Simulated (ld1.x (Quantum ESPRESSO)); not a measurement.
# Promethium: generating and testing a TM potential

Task: generate the file, and judge it by its errors in other configurations, its logarithmic derivatives, its ghosts and its cutoff.

The numbers are computed with ld1.x (Quantum ESPRESSO) 7.5 (LDA (PW92), scalar-relativistic, spin-unpolarised reference atom).

## (1) The design

Typed settings, in words:

- element: promethium (Pm, Z = 61)
- type: norm-conserving Troullier–Martins (Kleinman–Bylander form)
- frozen core: [Xe]
- valence charge: 7
- reference configuration: 4f5 5d0 6s2 6p0
- partial waves: 6p (bound, empty): rc 4.05 bohr; 5d (bound, empty): rc 2.40 bohr; 4f (bound): rc 1.45 bohr; 6s (bound): rc 2.90 bohr
- local potential: the s channel
- core correction: a·sin(br)/r model core inside 0.90 bohr

## (2) Generating the potential

Pm.in

```
 &input
   title='Pm', zed=61., rel=1, dft='PW', iswitch=3,
   config='[Xe] 4f5 5d0 6s2 6p0',
   nld=4, rlderiv=4.40, eminld=-2.0, emaxld=5.0, deld=0.02
 /
 &inputp
   pseudotype=2, tm=.true., lloc=0,
   nlcc=.true., rcore=0.90,
   file_pseudopw='Pm.UPF', file_wfcaegen='ae.wfc', file_wfcncgen='nc.wfc', file_beta='beta', file_chi='chi'
 /
4
6P  2  1   0.00   0.00  4.05  4.05  0.0
5D  3  2   0.00   0.00  2.40  2.40  0.0
4F  4  3   5.00   0.00  1.45  1.45  0.0
6S  1  0   2.00   0.00  2.90  2.90  0.0
 &test
   configts(1)='4f5 5d0 6s2 6p0'
 /
```

On the command line:

```sh
ld1.x < Pm.in > Pm.out
```

The output, Pm.out (without the banner and most projector matrices):

```text
     Program LD1 v.7.5
     --------------------------- All-electron run ----------------------------

     Pm
     scalar relativistic calculation

     atomic number is 61.00
     dft =PW   lsd =0 sic =0 latt =0  beta=0.20 tr2=1.0E-14
     Exchange-correlation= PW
                           (   1   4   0   0   0   0   0)
     mesh =1259 r(mesh) = 100.89962 a.u. xmin = -7.00 dx = 0.01250
     1 Ry =  13.60569312 eV, c = 137.03599908

     n l     nl                  e(Ry)          e(Ha)          e(eV)
     1 0     1S 1( 2.00)     -3305.9818     -1652.9909    -44980.1742
     2 0     2S 1( 2.00)      -537.5884      -268.7942     -7314.2626
     2 1     2P 1( 6.00)      -480.3005      -240.1503     -6534.8215
     3 0     3S 1( 2.00)      -117.1905       -58.5952     -1594.4576
     3 1     3P 1( 6.00)       -99.2018       -49.6009     -1349.7099
     4 0     4S 1( 2.00)       -23.2650       -11.6325      -316.5366
     4 1     4P 1( 6.00)       -17.3579        -8.6789      -236.1659
     3 2     3D 1(10.00)       -74.4882       -37.2441     -1013.4630
     5 0     5S 1( 2.00)        -3.0863        -1.5431       -41.9908
     5 1     5P 1( 6.00)        -1.6725        -0.8362       -22.7553
     4 2     4D 1(10.00)        -9.0138        -4.5069      -122.6390
     4 3     4F 1( 5.00)        -0.1724        -0.0862        -2.3452
     5 2     5D 1( 0.00)        -0.1432        -0.0716        -1.9480
     6 0     6S 1( 2.00)        -0.2703        -0.1352        -3.6781
     6 1     6P 1( 0.00)        -0.0931        -0.0465        -1.2661

     final scf error:  7.6E-15 reached in  28 iterations

     Etot =  -20027.031675 Ry,  -10013.515838 Ha, -272481.647137 eV

     Ekin =   21356.967900 Ry,   10678.483950 Ha,  290576.351282 eV
     Encl =  -48710.884856 Ry,  -24355.442428 Ha, -662745.351103 eV
     Eh   =    7769.987543 Ry,    3884.993771 Ha,  105716.066078 eV
     Exc  =    -443.102262 Ry,    -221.551131 Ha,   -6028.713394 eV

     normalization and overlap integrals

     s(1S/1S) =  1.000000  <r> =   0.0232  <r2> =    0.0007  r(max) =   0.0148
     s(2S/2S) =  1.000000  <r> =   0.0990  <r2> =    0.0116  r(max) =   0.0843
     s(2P/2P) =  1.000000  <r> =   0.0871  <r2> =    0.0093  r(max) =   0.0673
     s(3S/3S) =  1.000000  <r> =   0.2608  <r2> =    0.0777  r(max) =   0.2379
     s(3P/3P) =  1.000000  <r> =   0.2590  <r2> =    0.0777  r(max) =   0.2350
     s(4S/4S) =  1.000000  <r> =   0.5932  <r2> =    0.3972  r(max) =   0.5497
     s(4P/4P) =  1.000000  <r> =   0.6282  <r2> =    0.4489  r(max) =   0.5779
     s(3D/3D) =  1.000000  <r> =   0.2363  <r2> =    0.0657  r(max) =   0.1924
     s(5S/5S) =  1.000000  <r> =   1.4389  <r2> =    2.3320  r(max) =   1.2861
     s(5P/5P) =  1.000000  <r> =   1.6957  <r2> =    3.2751  r(max) =   1.4574
     s(4D/4D) =  1.000000  <r> =   0.6887  <r2> =    0.5507  r(max) =   0.6000
     s(4F/4F) =  1.000001  <r> =   1.0667  <r2> =    1.6213  r(max) =   0.6387
     s(5D/5D) =  1.000000  <r> =   3.2826  <r2> =   13.4367  r(max) =   2.2292
     s(6S/6S) =  1.000000  <r> =   4.3168  <r2> =   21.1722  r(max) =   3.6753
     s(6P/6P) =  1.000000  <r> =   5.9968  <r2> =   41.2479  r(max) =   5.0235

     ------------------------ End of All-electron run ------------------------

     --------------------- Generating NC pseudopotential ---------------------

      Generating local pot.: lloc=0, matching radius rcloc =   2.9000

      Computing core charge for nlcc:

       r > 0.91 : true rho core
       r < 0.91 : rho core = a sin(br)/r    a=  29.57  b=   2.80

      Integrated core pseudo-charge :  20.06

      Wfc   6P  rcut= 4.011  Using Troullier-Martins method

      Wfc   5D  rcut= 2.373  Using Troullier-Martins method

      Wfc   4F  rcut= 1.439  Using Troullier-Martins method

     ------------------- End of pseudopotential generation -------------------

     [... the all-electron block is printed once more ...]


     Computing logarithmic derivative in   4.40568
     Computing logarithmic derivative in   4.40568
     Computing the partial wave expansion
       no projector for channel:   0
     R is outside the sphere for l=    1 j= 0.00
     R is outside the sphere for l=    2 j= 0.00
     R is outside the sphere for l=    3 j= 0.00

     ---------------------- Testing the pseudopotential ----------------------

     Pm
     scalar relativistic calculation

     atomic number is 61.00   valence charge is  7.00
     dft =PW   lsd =0 sic =0 latt =0  beta=0.20 tr2=1.0E-14
     mesh =1259 r(mesh) = 100.89962 xmin = -7.00 dx = 0.01250

     n l     nl             e AE (Ry)        e PS (Ry)    De AE-PS (Ry)
     4 3     4F   1( 5.00)       -0.17237       -0.17236       -0.00001
     3 2     5D   1( 0.00)       -0.14317       -0.14317       -0.00000
     1 0     6S   1( 2.00)       -0.27034       -0.27033       -0.00000
     2 1     6P   1( 0.00)       -0.09306       -0.09306       -0.00000

     eps = 4.3E-15  iter = 13

     Etot =  -20027.031675 Ry,  -10013.515838 Ha, -272481.647137 eV
     Etotps =   -63.510770 Ry,     -31.755385 Ha,    -864.108049 eV

     Ekin =     109.510555 Ry,      54.755278 Ha,    1489.967005 eV
     Encl =     -45.177221 Ry,     -22.588610 Ha,    -614.667401 eV
     Ehrt =      27.535750 Ry,      13.767875 Ha,     374.642959 eV
     Ecxc =     -47.673044 Ry,     -23.836522 Ha,    -648.624804 eV
     (Ecc =     -35.149800 Ry,     -17.574900 Ha,    -478.237385 eV)
     Epseu=    -107.706810 Ry,     -53.853405 Ha,   -1465.425809 eV

     ---------------------- End of pseudopotential test ----------------------
```

Wall time 2.1 s (1 thread of Neoverse-V2, shared host). This counts the later configuration tests of the new file too.

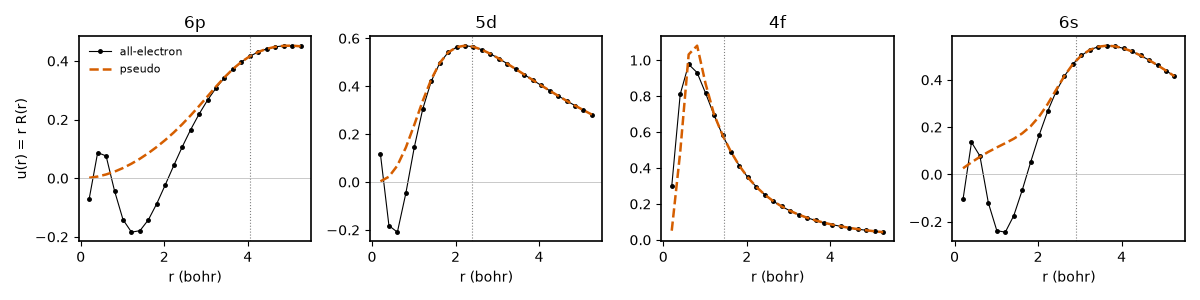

Bound waves of the atom and their pseudo partners (6p, 5d, 4f, 6s), with the matching radii dotted. The curves join 26 sampled radii, too few to resolve the innermost nodes.

(Continued in part 2 of 2.)
